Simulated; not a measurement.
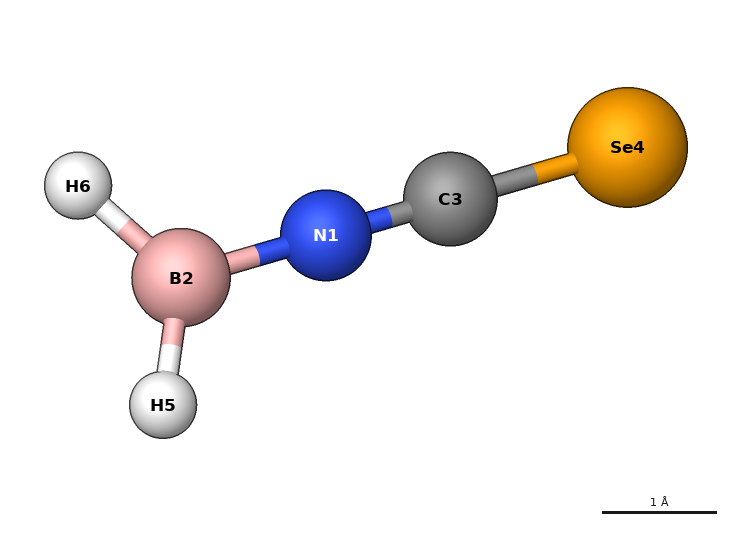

Computed geometry: PBE-D4/def2-SVP optimisation. No frequency run is at hand to confirm it as a minimum.

Describe the coordination of atom 1.

N1 has 2 neighbours (B2 at 1.41, C3 at 1.21 Å); the arrangement is linear.

What is the geometry at B2?

B2 has 3 neighbours (N1 at 1.41, H5 at 1.22, H6 at 1.22 Å); the arrangement is trigonal planar.

What is the geometry at C3?

C3 has 2 neighbours (N1 at 1.21, Se4 at 1.72 Å); the arrangement is linear.

The run behind this (6 atoms in its input) took 6 s of wall time on 2 threads of Arm Neoverse V2. The host was shared, and the program was a development build.
